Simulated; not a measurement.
# H8HfN4: molecular dynamics, part 2 of 2

Purpose: to follow the molecule's vibrations and see whether its bonds hold. The start is relaxed first. Runs: 150 steps of 0.25 fs under a Nosé-Hoover thermostat, set from 300 K to 900 K by a schedule; 150 steps of 0.25 fs under a Langevin thermostat at 2000 K.

RKS B3LYP-D4/def2-SVP. Earlier steps stand in the parts before.

## Step 7: Run 2

150 steps of 0.25 fs under a Langevin thermostat at 2000 K, starting from the last frame of an earlier run, with new velocities.

Contents of input.yaml:

```yaml
crystal:
  periodic: [false, false, false]
  atoms:
    - { symbol: Hf, position_ang: [-0.00311, -0.008464, -0.036366] }
    - { symbol: "N", position_ang: [-0.042736, 0.040427, 2.048709] }
    - { symbol: H, position_ang: [-0.920488, 0.042524, 2.57267] }
    - { symbol: H, position_ang: [0.665826, 0.080206, 2.784345] }
    - { symbol: "N", position_ang: [1.980674, 0.040289, -0.679031] }
    - { symbol: H, position_ang: [2.638156, -0.71621, -0.791888] }
    - { symbol: H, position_ang: [2.438184, 0.882245, -1.045718] }
    - { symbol: "N", position_ang: [-0.947931, 1.803924, -0.496652] }
    - { symbol: H, position_ang: [-1.263028, 2.169207, -1.396564] }
    - { symbol: H, position_ang: [-1.195935, 2.462903, 0.25201] }
    - { symbol: "N", position_ang: [-0.936618, -1.79177, -0.498765] }
    - { symbol: H, position_ang: [-1.249389, -2.420908, 0.252647] }
    - { symbol: H, position_ang: [-1.200358, -2.181816, -1.40378] }
basis:
  gaussian: { orbitals: def2-SVP }
hamiltonian:
  xc: b3lyp
  dispersion: d4
md:
  timestep: 0.25
  n_steps: 150
  ensemble: nvt_langevin
  temperature: 2000.0
  initial_velocities: maxwell_boltzmann
  seed: 453118
  friction: 0.005
```

Started as:

```bash
$ dft run input.yaml --threads 2 --pin off --max-ram 3072MiB --backend cpu --events-out ev --progress --plain --runs-dir out
```

What it wrote, shortened:

```text
Warning: RAYON_NUM_THREADS=2 ignored (pool sized by the plan → 2); use --threads N
[...]
Functional definition: B3LYP
[...]
1423 factors; integrals over basis functions are off by at most 3.6e-4 eV
[...]
mean field -7397.10584360 eV, -271.8386258140 hartree, gradient 5.0e-5 eV, S^2 0.000000; 0 other end points of the search recorded, 0 dependent functions left out
[...]
reference -7397.10622677 eV, -271.8386398950 hartree; 24, 24 occupied and 104, 104 virtual orbitals, 1423 factors
md step     0: t =     0.00 fs  T =  1846.2 K  F+E_penalty+E_count = -7397.47244178 eV  E_kin = 3.102240 eV  (28 SCF iters)
[...]
md step    18: t =     4.50 fs  T =  1538.5 K  F+E_penalty+E_count = -7396.41798803 eV  E_kin = 2.585324 eV  (29 SCF iters, 3 dispersion substeps)
[...]
md step    36: t =     9.00 fs  T =  1360.6 K  F+E_penalty+E_count = -7396.27465173 eV  E_kin = 2.286300 eV  (30 SCF iters, 3 dispersion substeps)
[...]
md step    54: t =    13.50 fs  T =   956.4 K  F+E_penalty+E_count = -7395.41988468 eV  E_kin = 1.607083 eV  (33 SCF iters, 3 dispersion substeps)
[...]
md step    72: t =    18.00 fs  T =  1053.5 K  F+E_penalty+E_count = -7395.61103121 eV  E_kin = 1.770332 eV  (30 SCF iters, 3 dispersion substeps)
md step    73: t =    18.25 fs  T =  1043.7 K  F+E_penalty+E_count = -7395.60966604 eV  E_kin = 1.753887 eV  (30 SCF iters, 3 dispersion substeps)
md step    74: t =    18.50 fs  T =  1020.6 K  F+E_penalty+E_count = -7395.60917900 eV  E_kin = 1.714936 eV  (30 SCF iters, 3 dispersion substeps)
```

## Step 8: More of the same log: dynamics from the last frame of an earlier run

Output, continued, shortened:

```text
md step    75: t =    18.75 fs  T =  1034.1 K  F+E_penalty+E_count = -7395.61341488 eV  E_kin = 1.737612 eV  (30 SCF iters, 3 dispersion substeps)
[...]
md step    94: t =    23.50 fs  T =  1150.8 K  F+E_penalty+E_count = -7395.67996656 eV  E_kin = 1.933846 eV  (31 SCF iters, 3 dispersion substeps)
[...]
md step   113: t =    28.25 fs  T =  1525.4 K  F+E_penalty+E_count = -7396.29370953 eV  E_kin = 2.563228 eV  (31 SCF iters, 3 dispersion substeps)
[...]
md step   132: t =    33.00 fs  T =  1656.3 K  F+E_penalty+E_count = -7396.42036402 eV  E_kin = 2.783170 eV  (30 SCF iters, 3 dispersion substeps)
[...]
md step   149: t =    37.25 fs  T =  1744.9 K  F+E_penalty+E_count = -7396.21957851 eV  E_kin = 2.932109 eV  (30 SCF iters, 3 dispersion substeps)
[...]
Atom 3 at     0.514229    -0.279920     2.667947 Å, force     0.740456    -0.320361     1.579292 eV/Å
Atom 4 at     1.938222    -0.157886    -0.647439 Å, force    -1.865563     0.259757     0.682485 eV/Å
Atom 5 at     2.650965    -0.452232    -0.037484 Å, force     1.393875    -0.469462     1.342748 eV/Å
Atom 6 at     2.243062    -0.432967    -1.539592 Å, force     0.465669    -0.154060    -1.871060 eV/Å
Atom 7 at    -0.814365     1.676308    -0.844017 Å, force     2.610610    -6.950081    -1.047611 eV/Å
Atom 8 at    -1.247883     1.140728    -1.595745 Å, force    -0.477027     1.093180    -0.357909 eV/Å
Atom 9 at    -1.077635     2.505787    -0.602211 Å, force    -2.503255     6.645587     1.244948 eV/Å
Atom 10 at    -1.420609    -1.172592    -0.925564 Å, force    -0.513207    -0.259760    -0.735431 eV/Å
Atom 11 at    -2.403416    -0.910589    -1.286924 Å, force     2.154049    -1.016537     0.647706 eV/Å
Atom 12 at    -1.031632    -2.075965    -1.303803 Å, force    -1.134509     0.938673     0.223005 eV/Å
Dipole moment:    -0.032840    -0.290785     0.076199 e Å
```

Run time: 6.3 min. Hardware: 2 threads of Intel Xeon 6975P-C (Granite Rapids), shared host; peak memory 0.33 GiB.

## Step 9: Frames and traces

The trajectory, every 8 steps (energies from step 0):

| time (fs) | T (K) | potential energy change (meV/atom) |
| --- | --- | --- |
| 0.0 | 1846 | 0.0 |
| 2.0 | 1511 | 75.5 |
| 4.0 | 1475 | 90.5 |
| 6.0 | 1767 | 67.6 |
| 8.0 | 1204 | 121.7 |
| 10.0 | 1601 | 57.5 |
| 12.0 | 1193 | 122.3 |
| 14.0 | 985 | 155.7 |
| 16.0 | 1156 | 134.0 |
| 18.0 | 1054 | 143.2 |
| 20.0 | 1208 | 124.3 |
| 22.0 | 1254 | 114.3 |
| 24.0 | 1118 | 137.3 |
| 26.0 | 1387 | 116.9 |
| 28.0 | 1516 | 96.9 |
| 30.0 | 1463 | 92.5 |
| 32.0 | 1648 | 82.7 |
| 34.0 | 1698 | 80.9 |
| 36.0 | 1743 | 84.5 |
| 37.5 | 1737 | 95.6 |

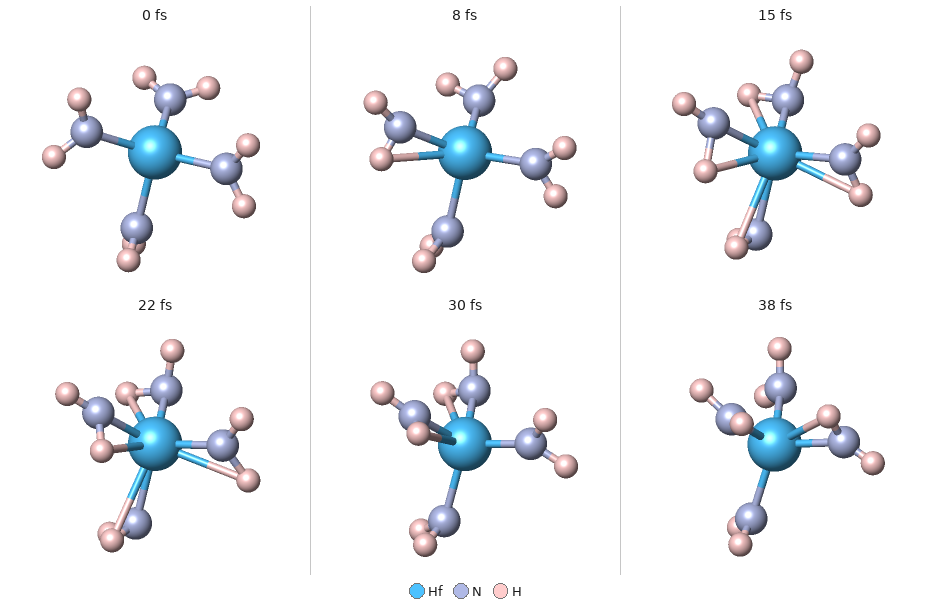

The system at six times, viewed from a chosen angle. Sticks join atoms within a bonding distance in each frame.

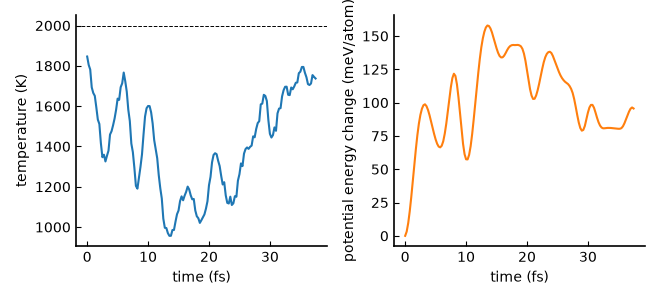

Traces against time; each panel has its own scale. The dashed line is the set temperature.

## Step 10: Frames from the trajectory

Positions (Å) and forces (eV/Å):

```xyz
13
time_fs=4.8 T=1582 dE=0.9947
Hf    0.006   -0.007   -0.023   -0.651    0.410    1.024
N    -0.085    0.075    2.080   -0.356   -1.329    2.512
H    -0.919   -0.193    2.684    0.043    0.563   -1.733
H     0.523   -0.120    2.933    0.411    0.639   -1.905
N     1.968    0.027   -0.648    1.361    0.473   -2.069
H     2.589   -0.805   -0.712   -0.577    0.381    0.310
H     2.397    0.662   -1.411   -0.976   -0.885    1.683
N    -0.949    1.767   -0.570   -0.466    1.979    0.391
H    -1.270    2.317   -1.395    0.351   -1.147    0.120
H    -1.165    2.522    0.152    0.565   -1.508   -0.485
N    -0.967   -1.750   -0.611   -1.600   -1.849    2.864
H    -1.429   -2.240    0.337    1.504    1.627   -2.898
H    -1.300   -2.401   -1.340    0.391    0.647    0.184
13
time_fs=9.5 T=1548 dE=0.8985
Hf    0.011   -0.005   -0.009   -1.164    0.125    0.258
N    -0.115    0.077    2.138   -2.501   -1.120   -1.151
H    -1.034   -0.325    2.546    1.411    1.002   -0.917
H     0.530   -0.241    2.829    1.162   -0.061    0.625
N     1.966    0.011   -0.644   -0.484   -0.586    0.074
H     2.436   -0.890   -0.554    0.178   -0.173    0.310
H     2.236    0.313   -1.567    0.251    0.656   -0.458
N    -0.951    1.745   -0.652    0.640   -0.279    0.659
H    -1.259    2.332   -1.412   -0.166   -0.485   -0.999
H    -1.013    2.445    0.084    0.151   -0.062    0.792
N    -1.009   -1.729   -0.700    1.855    1.061   -1.867
H    -1.500   -1.854    0.118   -1.913   -0.496    3.139
H    -1.393   -2.497   -1.255    0.579    0.417   -0.466
13
time_fs=14.0 T=985 dE=2.0241
Hf    0.008    0.000    0.001   -1.309   -0.357   -0.048
N    -0.158    0.070    2.176    2.533    0.194   -2.182
H    -1.073   -0.310    2.285   -0.814   -0.692    1.300
H     0.628   -0.299    2.784   -1.757    0.341   -0.535
N     1.966   -0.005   -0.642   -0.007   -1.295   -1.508
H     2.313   -0.978   -0.404    0.002    1.150   -0.402
H     2.111    0.112   -1.698    0.096   -0.076    1.856
N    -0.938    1.716   -0.711    0.513    0.956    1.245
H    -1.244    2.176   -1.621    0.442   -0.566    1.945
H    -0.884    2.374    0.174   -0.439   -0.920   -2.564
N    -1.035   -1.689   -0.791   -1.684    1.487    4.454
H    -1.756   -1.619    0.248    2.161   -0.525   -3.628
H    -1.428   -2.508   -1.262    0.264    0.304    0.069
13
time_fs=18.8 T=1034 dE=1.8590
Hf    0.003    0.007    0.009   -0.615   -0.815   -0.483
N    -0.182    0.060    2.174   -2.564    0.100   -3.381
H    -1.142   -0.404    2.256    1.415    0.635    0.688
H     0.463   -0.381    2.767    1.045   -0.875    1.464
N     1.964   -0.035   -0.642   -1.470    0.527    1.513
H     2.234   -0.927   -0.267    1.006   -0.941    0.114
H     2.033   -0.068   -1.627    0.652    0.051   -1.661
N    -0.917    1.687   -0.759    1.154   -3.967    0.155
H    -1.202    1.958   -1.659   -0.603    1.112   -0.955
H    -0.813    2.256    0.015   -0.359    3.038    1.441
N    -1.102   -1.629   -0.844    4.694    0.289   -2.701
H    -1.723   -1.431   -0.186   -4.844    0.727    4.017
H    -1.445   -2.483   -1.277    0.489    0.120   -0.211
13
time_fs=23.5 T=1151 dE=1.7925
Hf   -0.004    0.013    0.012   -1.053   -1.614   -0.001
N    -0.210    0.054    2.129    1.404   -1.850    1.001
H    -1.064   -0.410    2.424   -1.093    0.332   -0.178
H     0.384   -0.506    2.843   -0.249    1.534   -1.484
N     1.935   -0.044   -0.633    0.462   -2.372   -0.416
H     2.295   -0.948   -0.120   -0.257    1.844   -1.474
H     2.022   -0.176   -1.692    0.359    0.156    1.785
N    -0.883    1.626   -0.788   -0.092    3.339    1.440
H    -1.211    1.919   -1.732    0.261   -0.068    1.129
H    -0.804    2.502   -0.060   -0.475   -2.346   -2.569
N    -1.146   -1.540   -0.894   -2.988    1.849    2.610
H    -2.173   -1.206   -0.346    3.270   -1.175   -1.949
H    -1.427   -2.439   -1.304    0.452    0.370    0.108
13
time_fs=28.0 T=1516 dE=1.2593
Hf   -0.011    0.019    0.016   -0.881   -1.827    0.372
N    -0.222    0.032    2.092   -2.210   -0.553   -0.212
H    -1.112   -0.361    2.508    0.237    0.997   -0.986
H     0.330   -0.454    2.747    2.126   -0.420    1.084
N     1.915   -0.062   -0.626   -0.885    0.730   -0.090
H     2.381   -0.776   -0.141    1.413   -1.427    1.250
H     2.041   -0.307   -1.583    0.398    0.215   -1.378
N    -0.849    1.602   -0.787   -0.391   -1.154   -1.548
H    -1.234    1.880   -1.659   -0.448   -1.012   -1.948
H    -0.945    2.478   -0.450    0.049    3.964    2.994
N    -1.229   -1.430   -0.901   -1.723   -0.021    0.536
H    -2.253   -1.184   -0.680    1.652   -0.139   -0.318
H    -1.353   -2.373   -1.310    0.663    0.648    0.245
13
time_fs=32.8 T=1697 dE=1.0499
Hf   -0.015    0.029    0.022   -0.435   -1.658    0.316
N    -0.231   -0.003    2.063    1.728   -0.815    1.116
H    -1.165   -0.221    2.401   -0.056   -0.074    0.467
H     0.509   -0.414    2.730   -1.635    0.919   -1.052
N     1.906   -0.093   -0.630    2.878   -2.932   -0.598
H     2.598   -0.701   -0.033   -1.457    1.449   -1.020
H     2.173   -0.438   -1.608   -0.468    1.044    1.381
N    -0.818    1.606   -0.799   -3.242    5.896   -2.170
H    -1.331    1.569   -1.753    1.249   -0.300    1.784
H    -1.061    2.689   -0.530    1.016   -3.452   -0.406
N    -1.324   -1.305   -0.900   -0.837    0.726    0.139
H    -2.337   -1.060   -1.037    1.190   -0.310    0.196
H    -1.182   -2.224   -1.287    0.068   -0.493   -0.154
13
time_fs=37.5 T=1737 dE=1.2428
Hf   -0.015    0.037    0.033   -0.133   -0.122   -1.013
N    -0.215   -0.048    2.049   -1.754    0.439   -1.095
H    -1.190   -0.154    2.389    1.016   -0.084    0.400
H     0.514   -0.280    2.668    0.741   -0.320    1.579
N     1.938   -0.158   -0.647   -1.866    0.260    0.682
H     2.651   -0.452   -0.037    1.394   -0.469    1.343
H     2.243   -0.433   -1.540    0.466   -0.154   -1.871
N    -0.814    1.676   -0.844    2.611   -6.950   -1.048
H    -1.248    1.141   -1.596   -0.477    1.093   -0.358
H    -1.078    2.506   -0.602   -2.503    6.646    1.245
N    -1.421   -1.173   -0.926   -0.513   -0.260   -0.735
H    -2.403   -0.911   -1.287    2.154   -1.016    0.648
H    -1.032   -2.076   -1.304   -1.135    0.939    0.223
```

On run 2: Against a set 2000 K the second half averages 1458 K, going from 1034 to 1737 K over that half; 104 meV/atom has gone into potential energy, and a thermostat that acts over some 200 fs has not made it up in 38 fs. No bond forms or breaks.

## Step 11: Summary of results

The summary covers parts 1 to 2.

| quantity | value |
| --- | --- |
| relaxation of the start | 8 moves, 1.628 eV lower |
| run 1: length | 150 steps of 0.25 fs |
| run 1: temperature, first and last step | 300 and 186 K |
| run 1: temperature, second half | mean 169 K, from 126 to 216 K |
| run 1: potential energy, second half | +15 meV/atom from this run's first step |
| run 1: largest change of the conserved energy | 0.05 meV/atom |
| run 1: bonds formed or broken | 0 |
| run 2: length | 150 steps of 0.25 fs |
| run 2: temperature, first and last step | 1846 and 1737 K |
| run 2: temperature, second half | mean 1458 K, from 1034 to 1794 K |
| run 2: potential energy, second half | +104 meV/atom from this run's first step |
| run 2: bonds formed or broken | 0 |

What this shows: Mean temperatures of the second halves: 169 K, 1458 K. No bond formed or broke in any run. A run of 38 fs with 13 atoms shows the motion but fixes no equilibrium value. The nuclei move classically, without zero-point motion, which matters most for hydrogen.
